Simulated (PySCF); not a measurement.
**C₄H₆F₂: NMR shielding calculation**

System: C₄H₆F₂.
Method: GIAO CAM-B3LYP/pcSseg-2 NMR shielding, non-relativistic, gas phase (PySCF 2.14.0).

The geometry comes from this level: PBE0-D3(BJ)/def2-SVP. Figures and captions count atoms from 1; the log counts them from 0 in places.

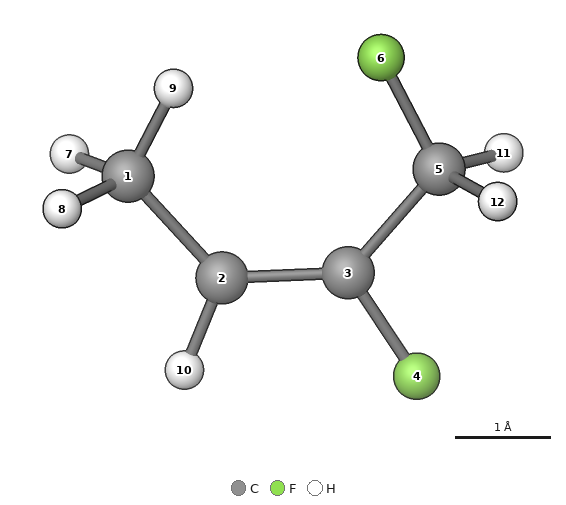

Fig. 1: The structure as given in the input (ball-and-stick view, seen at a tilt; atoms are numbered from 1 in the order of the input). Bond lengths as drawn: C–C 1.33 to 1.50 Å, C–F 1.35 to 1.36 Å and C–H 1.09 to 1.11 Å.

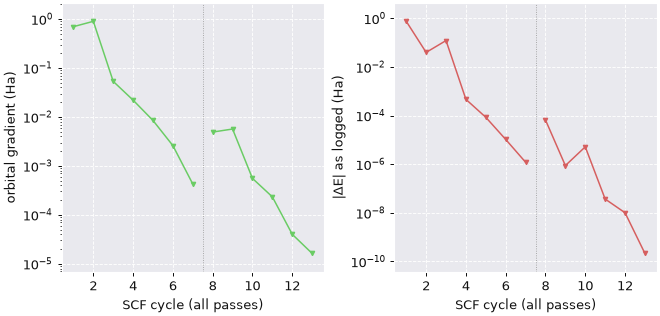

Fig. 2: Convergence of the self-consistent field: orbital gradient and size of the energy change against the SCF cycle. The dotted line marks the change from a coarse to the final integration grid. The first 7 cycles use a coarse grid, the final grid takes over at cycle 8, and the field converges after 13 cycles in all.

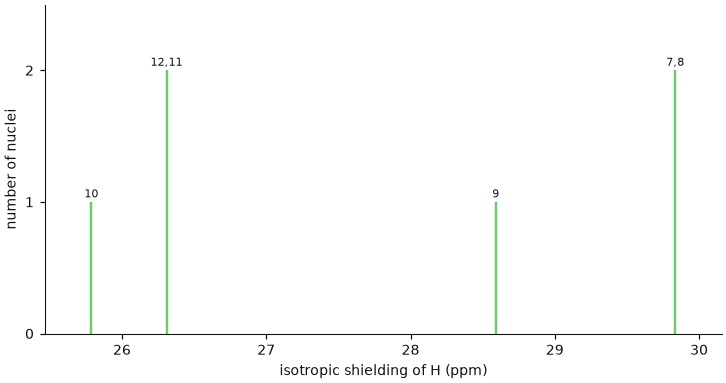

Fig. 3: Isotropic shieldings of the hydrogen nuclei in this fixed geometry, labelled by atom number; shielding grows to the right, so chemical shift grows to the left. The least shielded is H10 (25.8 ppm), the most shielded H8 (29.9 ppm).

The input and output of the run follow.

**Input file**
```
{"job": {"kind": "nmr", "xc": "CAM-B3LYP", "basis": "pcSseg-2", "pop": false}, "charge": 0, "multiplicity": 1}
C      1.625593    -0.558693    -0.347792
C      0.591314     0.499830    -0.539981
C     -0.687538     0.486541    -0.171702
F     -1.463178     1.554970    -0.433631
C     -1.531656    -0.534010     0.525594
F     -0.862696    -1.684124     0.825930
H      2.017063    -0.897681    -1.321112
H      2.485537    -0.155312     0.211742
H      1.240008    -1.429587     0.191963
H      0.900506     1.420207    -1.048680
H     -2.395515    -0.774057    -0.120671
H     -1.929267    -0.090969     1.456643
```

The first line tells a small driver script what to run in PySCF; the rest is the geometry in Å.

Command:
```bash
OMP_NUM_THREADS=1 python <driver script> task.json out
```

**What the program printed**
```
coarse grid: 10240 points
cycle   1  E = -355.6212210295  dE =  7.566e-01  |g| = 6.992e-01  |ddm| = 2.306e+00
cycle   2  E = -355.5813508299  dE =  3.987e-02  |g| = 8.988e-01  |ddm| = 7.960e-01
cycle   3  E = -355.7037399572  dE = -1.224e-01  |g| = 5.333e-02  |ddm| = 4.466e-01
cycle   4  E = -355.7042069115  dE = -4.670e-04  |g| = 2.206e-02  |ddm| = 4.005e-02
cycle   5  E = -355.7042922767  dE = -8.537e-05  |g| = 8.472e-03  |ddm| = 1.818e-02
cycle   6  E = -355.7043027588  dE = -1.048e-05  |g| = 2.596e-03  |ddm| = 5.931e-03
cycle   7  E = -355.7043039686  dE = -1.210e-06  |g| = 4.266e-04  |ddm| = 1.690e-03
final grid: 100272 points
cycle   8  E = -355.7066095300  dE = -6.630e-05  |g| = 4.911e-03  |ddm| = 2.917e-02
cycle   9  E = -355.7066086484  dE =  8.816e-07  |g| = 5.670e-03  |ddm| = 5.220e-03
cycle  10  E = -355.7066138492  dE = -5.201e-06  |g| = 5.561e-04  |ddm| = 2.684e-03
cycle  11  E = -355.7066138862  dE = -3.705e-08  |g| = 2.332e-04  |ddm| = 4.301e-04
cycle  12  E = -355.7066138963  dE = -1.010e-08  |g| = 4.010e-05  |ddm| = 1.584e-04
cycle  13  E = -355.7066138965  dE = -2.145e-10  |g| = 1.629e-05  |ddm| = 3.065e-05
converged SCF energy = -355.7066138965

GIAO shielding tensors (ppm)
atom      isotropic    diamagn.    paramagn.     s11        s22        s33       span
  0 C      173.771     234.132     -60.361    160.378    177.853    183.082     22.703
  1 C       66.890     253.507    -186.617    -34.260     82.953    151.978    186.238
  2 C       13.912     252.298    -238.386    -92.169     62.989     70.917    163.086
  3 F      311.506     468.917    -157.411    246.281    326.041    362.196    115.914
  4 C       96.870     229.691    -132.821     62.219     71.970    156.420     94.201
  5 F      434.324     470.734     -36.410    391.080    432.955    478.938     87.858
  6 H       29.819      28.121       1.698     25.829     27.355     36.274     10.445
  7 H       29.851      28.300       1.550     25.820     27.405     36.327     10.507
  8 H       28.591      28.761      -0.170     22.539     29.561     33.673     11.134
  9 H       25.788      31.197      -5.409     23.560     25.151     28.653      5.093
 10 H       26.322      27.576      -1.254     22.917     26.384     29.665      6.748
 11 H       26.297      27.731      -1.435     22.947     26.332     29.611      6.663
```

**Key numbers**

```json
{"quantity": "outcome", "value": "converged"}
{"quantity": "total energy", "value": "−355.706614 hartree"}
{"quantity": "HOMO", "value": "−8.51 eV"}
{"quantity": "LUMO", "value": "1.28 eV"}
{"quantity": "dipole moment", "value": "0.22 D"}
{"quantity": "isotropic shielding, C", "value": "13.9 to 173.8 ppm"}
{"quantity": "isotropic shielding, F", "value": "311.5 to 434.3 ppm"}
{"quantity": "isotropic shielding, H", "value": "25.8 to 29.9 ppm"}
{"quantity": "hardware", "value": "1 CPU thread, shared host"}
{"quantity": "wall time", "value": "86 s"}
{"quantity": "peak memory", "value": "1.4 GiB"}
```

Hardware: one thread of Arm Neoverse V2. The machine was shared with other jobs.
